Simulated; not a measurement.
**Band-structure calculation of CeCr₂Si₆**

The run: band-structure calculation of CeCr₂Si₆ (9 atoms in the cell). Method and program: DFT with LDA, PAW plane waves, no spin polarisation.

The structure is a generated one, with these elements put on the sites of a known structure type; it need not be a known phase. Figures and captions count atoms from 1; the log counts them from 0 in places.

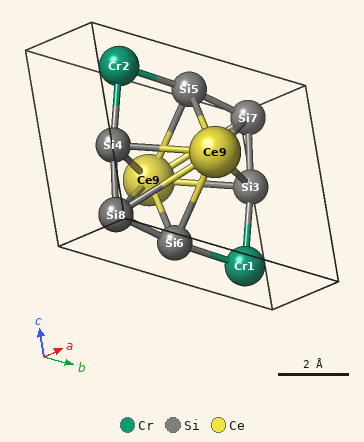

Figure 1. The structure as given in the input (ball-and-stick view of the cell of the calculation, seen at an oblique angle; atoms are numbered from 1 in the order of the input).

The input
```yaml
crystal:
  lattice:
    - [0.0, 0.0, 3.652952]
    - [3.862567, -4.897688, 1.826476]
    - [3.862567, 4.897688, -1.826476]
  atoms:
    - { symbol: Cr, position: [0.152, 0.848, 0.152] }
    - { symbol: Cr, position: [0.848, 0.152, 0.848] }
    - { symbol: Si, position: [0.33, 0.88, 0.54] }
    - { symbol: Si, position: [0.67, 0.12, 0.46] }
    - { symbol: Si, position: [0.67, 0.54, 0.88] }
    - { symbol: Si, position: [0.33, 0.46, 0.12] }
    - { symbol: Si, position: [0.5, 0.865, 0.865] }
    - { symbol: Si, position: [0.5, 0.135, 0.135] }
    - { symbol: Ce, position: [0.0, 0.5, 0.5] }
kpoints:
  mp_grid: { grid: [5, 5, 5], shift: [0, 0, 0] }
  band_path:
    path:
      - [0.0, 0.0, 0.0]
      - [0.0, -0.5, 0.5]
      - [0.43046304, -0.28476848, 0.28476848]
      - [0.56953696, 0.28476848, -0.28476848]
      - [0.0, 0.0, 0.0]
      - [0.0, 0.40549264, 0.40549264]
      - [0.0, -0.40549264, 0.59450736]
      - [0.0, -0.5, 0.5]
      - [0.0, 0.0, 0.0]
      - [0.5, 0.0, 0.0]
      - [0.5, 0.25, 0.25]
    npoints: 7
magnetization:
  spin_polarized: false
scf:
  occupations: { method: fermi_dirac }
  lower_state_search: "off"
  max_iter: 200
hamiltonian:
  pseudopotentials: { kind: paw }
  xc: lda
basis:
  ecutwfc: 420
  fft_grid_basis: typed
output:
  forces: true
  stress: true
  eigenvalues: true
  bader: true
  populations: true
  elf: true
  write_potential: true
  volumetric_format: npy
  dos:
    e_range: [-12, 8]
    de: 0.05
    projected: { site_lists: { Ce: [Ce], Cr: [Cr], Si: [Si] } }
  write_density: true
checkpoint:
  read: saved_state
```

Launched with:
```bash
dft run input.yaml --threads 1 --pin off --max-ram 2560MiB --backend cpu --events-out ev --progress --plain --runs-dir out
```

What the program printed
```
Ce: projections on atomic orbitals take those of the free atom [Kr 4d10] 4f1 5s2 5p6 5d1 6s2, of charge +0.00 (hamiltonian.pseudopotentials.projection_atoms); the dataset's partial waves leave at most 1.4e-5 of an orbital's norm unspanned inside its sphere
band count auto-derived: 42 (N_el = 64.0; filled up to band 32; 41 by the electrons, moments and atoms)
Engine: dft, aarch64-unknown-linux-gnu
Pseudopotentials: kind: paw
Pseudopotential: Cr, paw, valence charge 14, recommended cutoff 420 eV (normal), Cr.paw
Pseudopotential: Si, paw, valence charge 4, recommended cutoff 420 eV (normal), Si.paw
Pseudopotential: Ce, paw, valence charge 12, recommended cutoff 420 eV (normal), Ce.paw
Functional definition: SPW92
  exchange = slater_x
  correlation = pw_c
Crystal: 9 atoms, lattice volume = 138.211 Å³
Basis set: ecut = 420 eV, 2691 PW (Γ)
Bands: 42, of which v1, the nominal top of the filled ones, is band 32 counted from 1 (31 counted from 0)
Symmetry: 8 space group operations
Space group: Immm (ITA 71), of the structure as read, at distance tolerance 5.2e-5 Å
k-points: 27 of 125
Non-local potential: Cr, projectors of the file, l = 0: 3, l = 1: 2, l = 2: 3, l = 3: 1
Non-local potential: Si, projectors of the file, l = 0: 2, l = 1: 2, l = 2: 2
Non-local potential: Ce, projectors of the file, l = 0: 3, l = 1: 2, l = 2: 2, l = 3: 3
PAW form: soft (Blöchl's): semilocal exchange-correlation on the pseudo side does not see the compensation charge
PAW frozen core: Cr, regenerated for the run's functional, and the local potential with it (the file was generated under x = pbe(κ = 0.804, μ = 0.2195149727645171), c = pbe(β = 0.06672455060314922))
PAW frozen core: Si, regenerated for the run's functional, and the local potential with it (the file was generated under x = pbe(κ = 0.804, μ = 0.2195149727645171), c = pbe(β = 0.06672455060314922))
PAW frozen core: Ce, regenerated for the run's functional, and the local potential with it (the file was generated under x = pbe(κ = 0.804, μ = 0.2195149727645171), c = pbe(β = 0.06672455060314922))
PAW one-centre angular grid: Cr, 590 points (default); XC on 64 Gauss nodes
PAW one-centre angular grid: Si, 110 points (default); XC on 64 Gauss nodes
PAW one-centre angular grid: Ce, 590 points (default); XC on 64 Gauss nodes
Initial density: read from a saved state, or passed on in memory by an earlier SCF of this step, an earlier step, the calling program or the single point that the run made first
Initial wavefunctions: pseudopotential atomic-orbital guess
Functional: x = slater, c = lda
iter 1 solved again at ethr=9.66e-6 eV; its pass at ethr=3.10e-3 eV (dr2=6.18e-3 eV) is discarded
SCF iter   1: F=—  HF=-16692.915660 eV  |F-HF|=—  |Δ(HF+E_count)|=         —  Δρ=1.26e-3  dr2=3.26e-3  ethr=9.66e-6  ⟨swp⟩=3.0  Hψ=7387  notcnv=0
preconditioner: auto → Kerker (q_TF=auto, 2.400 Å⁻¹)  [metal: Δε(μ)=0.008 eV  Ē_g=6.987 eV  σ=0.100 eV  W_gap=0.02  n_scr=32 (ndim 8)  ℏωp=21.4 eV  f_vac=0.001  D(μ)=10.75/eV (n_scr^D=122)]
SCF iter   2: F=—  HF=-16692.915525 eV  |F-HF|=—  |Δ(HF+E_count)|=   1.35e-4  Δρ=6.43e-4  dr2=9.59e-4  ethr=5.09e-6  ⟨swp⟩=1.0  Hψ=1134  notcnv=0
SCF iter   3: F=—  HF=-16692.915482 eV  |F-HF|=—  |Δ(HF+E_count)|=   4.28e-5  Δρ=1.74e-4  dr2=4.73e-5  ethr=1.50e-6  ⟨swp⟩=2.4  Hψ=1609  notcnv=0
SCF iter   4: F=—  HF=-16692.915473 eV  |F-HF|=—  |Δ(HF+E_count)|=   9.44e-6  Δρ=5.08e-5  dr2=4.79e-6  ethr=7.39e-8  ⟨swp⟩=2.2  Hψ=1826  notcnv=0
SCF iter   5: F=—  HF=-16692.915472 eV  |F-HF|=—  |Δ(HF+E_count)|=   6.40e-7  Δρ=2.65e-5  dr2=7.77e-7  ethr=7.49e-9  ⟨swp⟩=2.3  Hψ=2056  notcnv=0
SCF iter   6: F=-16692.915472 eV  HF=-16692.915472 eV  |F-HF|=2.48e-8  |Δ(HF+E_count)|=   3.01e-7  Δρ=5.36e-6  dr2=3.82e-8  ethr=1.56e-10  ⟨swp⟩=8.0  Hψ=9785  notcnv=0
SCF 1 converged in 6 iterations: F = -16692.915472 eV  dr2 = 3.82e-8
  greatest PAW one-centre occupation: 1.000 electrons in one spin orbital (limit 2), on the Cr atom at site 1 (counted from 0), in its partial waves of l = 0
NSCF: frozen V_eff on 71 k-points
SCF converged after 6 iterations
Free energy (F): -16692.915472 eV
Harris-Foulkes:  -16692.915472 eV  (|F-HF|=2.48e-8)
Internal energy: -16692.555906 eV  (E = F + TS)
E sigma→0 (E₀):  -16692.735689 eV
Entropy (-TS):   -0.359566 eV (-39.952 meV/atom)
Fermi energy:    12.914286 eV
--- Per-component energies (eV) ---
  E_band       = -331.502896
  E_kinetic    = 1327.940497
  E_local      = -4447.989085  (includes V_loc(G=0)·N_el)
  E_nonlocal   = 305.396257
  E_hartree    = 1928.212663
  E_xc         = -837.857728
  E_vxc        = -898.570245  (∫ρ·V_xc dr)
  E_paw        = -10507.979350  (= ΣΔE_a)
  E_vpaw       = -474.694541  (= ΣTr[D̂ρ^β])
  E_aug_tail   = 0.000774  (compensation charges beyond the density's cutoff)
  E_ewald      = -4461.951519
  E_core_change = 1.671584  (= ΣΔE_core)
  E_smearing   = -0.359566  (= −TS)
  E_closure    = 0.000000  (closes the sum)
  Σ components = -16692.915472   (vs F -16692.915472, Δ=0.00e0)
--- Forces (eV/Å), atoms counted from 1 ---
  atom   1  Cr     0.00000000    -0.72734017     0.00000000
  atom   2  Cr     0.00000000     0.72734017     0.00000000
  atom   3  Si    -1.19567516    -4.18667748     0.00000000
  atom   4  Si     1.19567516     4.18667748    -0.00000000
  atom   5  Si    -1.19567516     4.18667748    -0.00000000
  atom   6  Si     1.19567516    -4.18667748     0.00000000
  atom   7  Si     0.92518086     0.00000000     0.00000000
  atom   8  Si    -0.92518086     0.00000000     0.00000000
  atom   9  Ce     0.00000000     0.00000000     0.00000000
  max |Σ_I F_I| component: 8.88e-16 eV/Å
--- Stress (GPa, compression-positive) ---
        4.915258       0.000000       0.000000
        0.000000      22.777223       0.000000
        0.000000       0.000000     -10.432849
  P = ⅓ Tr σ = 5.7532 GPa (57.532 kbar)
--- Band table (eV; the first three rows and the last of 27) ---
  k-point 0: bands = ["-58.0087", "-58.0038", "-29.8719", "-29.8671", "-29.7270", "-29.6757", "-29.6693", "-29.6692", "-21.7452", "-4.9447", "-4.7995", "-4.2826", "-0.5347", "2.1590", "2.7043", "3.5818", "5.0580", "6.8293", "7.2065", "9.0847", "9.3435", "9.6169", "9.8710", "9.9198", "10.5233", "10.9477", "10.9798", "11.2146", "11.9055", "12.7014", "12.8765", "13.0217", "13.0306", "13.1358", "13.1454", "13.2057", "13.2490", "13.4154", "13.4806", "13.5884", "13.6183", "13.9591"]
  k-point 1: bands = ["-58.0087", "-58.0038", "-29.8721", "-29.8669", "-29.7270", "-29.6758", "-29.6693", "-29.6693", "-21.7452", "-4.9537", "-4.8061", "-4.2828", "-0.3689", "1.7818", "2.7016", "3.6471", "5.3299", "6.8601", "7.5515", "8.5597", "9.3663", "9.5736", "9.6878", "10.1445", "10.4742", "10.8112", "11.0078", "11.4623", "11.9865", "12.2308", "12.7216", "12.9137", "12.9537", "13.0278", "13.2626", "13.2692", "13.3817", "13.4032", "13.4715", "13.5548", "13.7440", "13.9055"]
  k-point 2: bands = ["-58.0087", "-58.0038", "-29.8724", "-29.8666", "-29.7270", "-29.6758", "-29.6693", "-29.6692", "-21.7451", "-4.9695", "-4.8151", "-4.2831", "0.0429", "1.0745", "2.9681", "3.4029", "5.8899", "7.2061", "7.4278", "8.7459", "8.8890", "9.3981", "9.8580", "9.9472", "10.3387", "10.6990", "10.9553", "11.4134", "12.2030", "12.2119", "12.4481", "12.7497", "12.9223", "13.0664", "13.3538", "13.3571", "13.3947", "13.4048", "13.4514", "13.4940", "13.6980", "13.8800"]
  k-point 26: bands = ["-58.0082", "-58.0033", "-29.8713", "-29.8654", "-29.7255", "-29.6876", "-29.6800", "-29.6685", "-21.6737", "-5.2275", "-4.7362", "-4.6428", "1.0106", "1.8930", "2.9829", "4.8270", "5.0636", "6.4676", "6.7126", "7.8861", "8.3539", "8.4126", "8.6636", "9.1436", "9.4200", "9.8253", "10.3814", "11.3739", "11.7744", "12.5242", "12.7072", "13.0261", "13.0711", "13.2546", "13.2707", "13.4379", "13.5463", "13.6119", "13.6220", "13.6563", "13.7253", "13.8205"]
--- Löwdin populations: 9 sites ---
  site symbol       q [e]
     0     Cr     13.8513
     1     Cr     13.8513
     2     Si      3.9379
     3     Si      3.9379
     4     Si      3.9379
     5     Si      3.9379
     6     Si      3.9281
     7     Si      3.9281
     8     Ce     12.0189
  spilling = 0.010481 (of n_electrons = 64.000000)
--- Bader charges: 9 sites ---
  site symbol  charge [e]  shift [e] shared [e]
     0     Cr      0.4540     0.0027     0.3800
     1     Cr      0.4540     0.0027     0.3800
     2     Si     -0.0719     0.0402    -0.3782
     3     Si     -0.0719     0.0402    -0.3783
     4     Si     -0.0719     0.0402    -0.3783
     5     Si     -0.0719     0.0402    -0.3783
     6     Si      0.6941     0.0944    -0.1705
     7     Si      0.6941     0.0944    -0.1705
     8     Ce      1.1254     0.0000     1.0941
  maxima off the nuclei: 5, with 3.1338 electrons
  on the straight line to a nucleus their density falls by 1.7e-4 to 5.5e-4 of itself; PAW files or a low cutoff
  can make one that falls by little (a run on other files and one at a higher cutoff tell): if they did, read the shared
  charge, to which what the maxima have on the atom's side is counted
  estimated error of the sums over rays = 9.4e-4 e
```

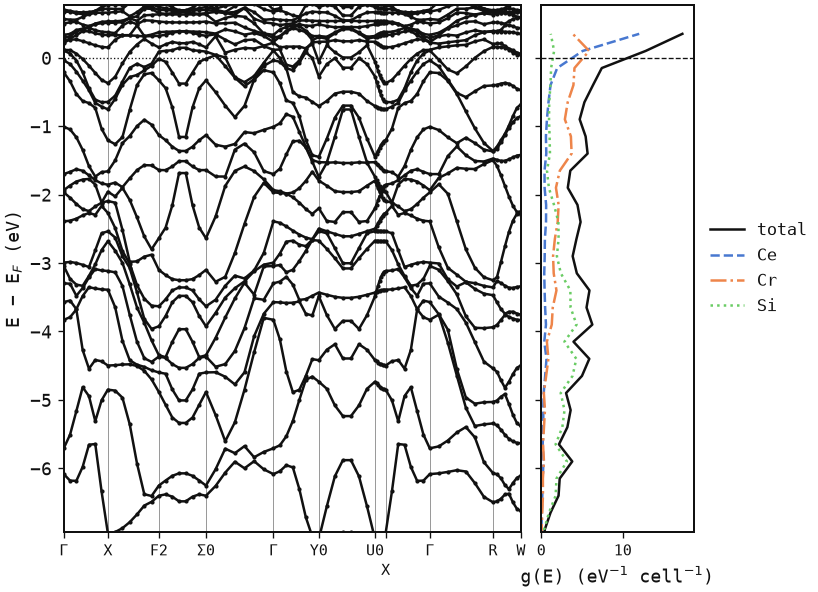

Figure 2. Band structure along Γ–X–F2–Σ0–Γ–Y0–U0–X–Γ–R–W and density of states (projected on Löwdin-orthogonalised atomic shells), with energies from the Fermi level. Bands cross the Fermi level: a metal at this level of theory.

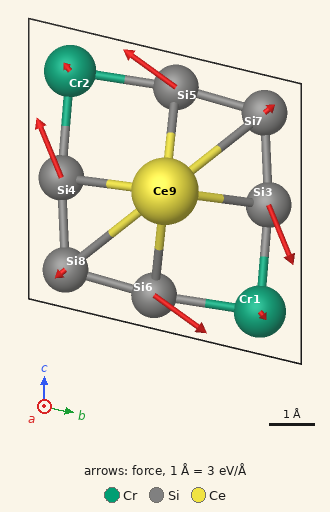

Figure 3. Forces on the atoms as red arrows (ball-and-stick view of the cell of the calculation, along the a axis; atoms are numbered from 1 in the order of the input). The largest act on Si3, Si4, Si5, Si6 (4.35 eV/Å). The geometry is not a stationary point of this energy.

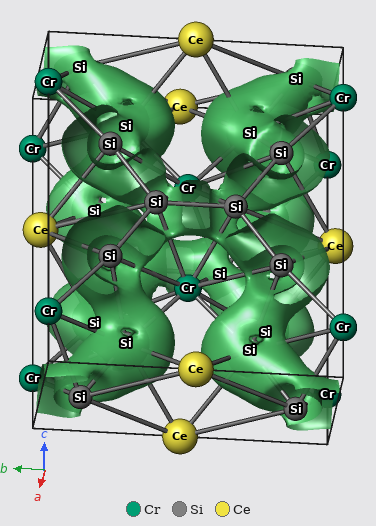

Figure 4. Isosurface of the electron localisation function at 0.6 (green), seen at an oblique angle. Core shells and regions of very low density are left out. Sticks mark near contacts. The outline is the cell set on symmetry axes. The ELF exceeds this value in one network that runs through the whole crystal, counted in one cell of 18 atoms. Along the contacts the grid gives the following. Cr–Si (2.38 Å): the ELF is about 0.50 at the midpoint. In a PAW calculation such maps are meaningful between the atoms, not at the nuclei.

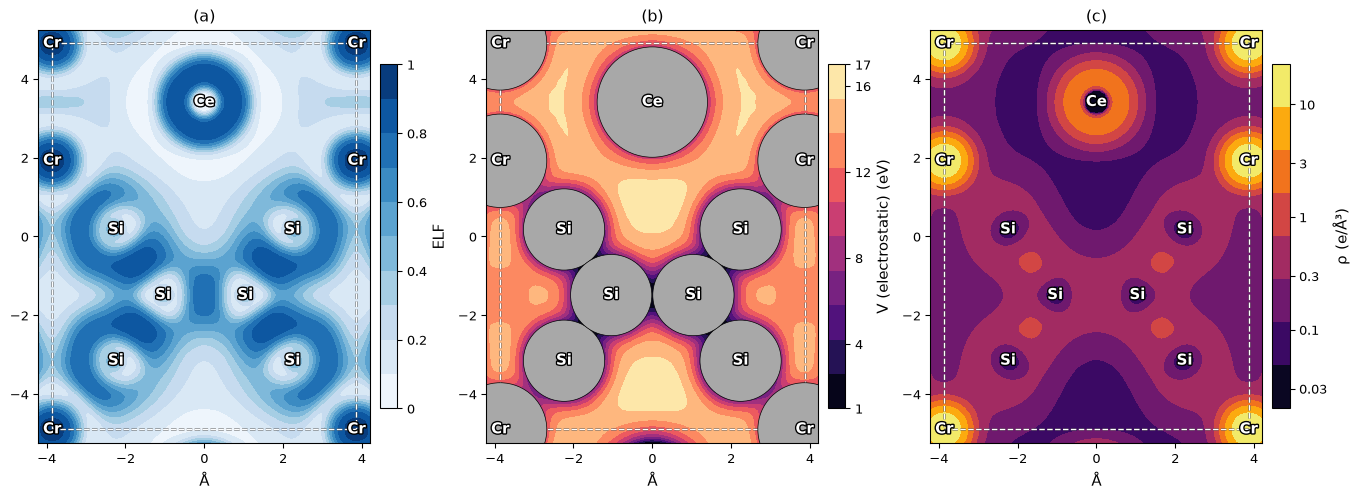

Figure 5. (a) ELF; (b) electrostatic potential energy of an electron; (c) valence pseudo-density on the (100) plane of the conventional cell. Grey discs, where drawn, cover atomic cores. The section cuts through Cr, Si and Ce sites. Si–Si (2.05 Å): ρ at the midpoint is about 0.73 e/Å³, a local maximum along the line; the ELF peaks at about 0.85 between the atoms (localised, shared-pair bonding). Cr–Si (2.38 Å): ρ is about 0.45 e/Å³ halfway; the ELF is about 0.50 at the midpoint. Away from the nuclei the density in this plane falls to 0.06 e/Å³ at its lowest. The strong features right at Cr and Ce lie inside the PAW spheres (semicore, d or f shells) and say nothing about bonding. Outside the cores the potential energy rises away from the atoms and is highest about 2.0 Å from the nearest atoms; outside the discs it spans about 15 eV, and its zero is arbitrary.

Results in brief

```tsv
quantity	value
outcome	converged
space group (tolerance 0.01 Å)	Immm (71)
electrons treated	64
free energy	−16692.9155 eV
Fermi energy	12.914 eV
pressure	5.75 GPa
electronic character	metal
largest force (length of the vector)	4.354 eV/Å
hardware	1 thread of Arm Neoverse V1, 24 GiB of memory available, shared host
wall time	4.7 min
peak memory	0.52 GiB
```

Remarks

The f shell of Ce is treated without spin polarisation, U or localised f states, so volume, moduli and energies can differ much from those of the real material.
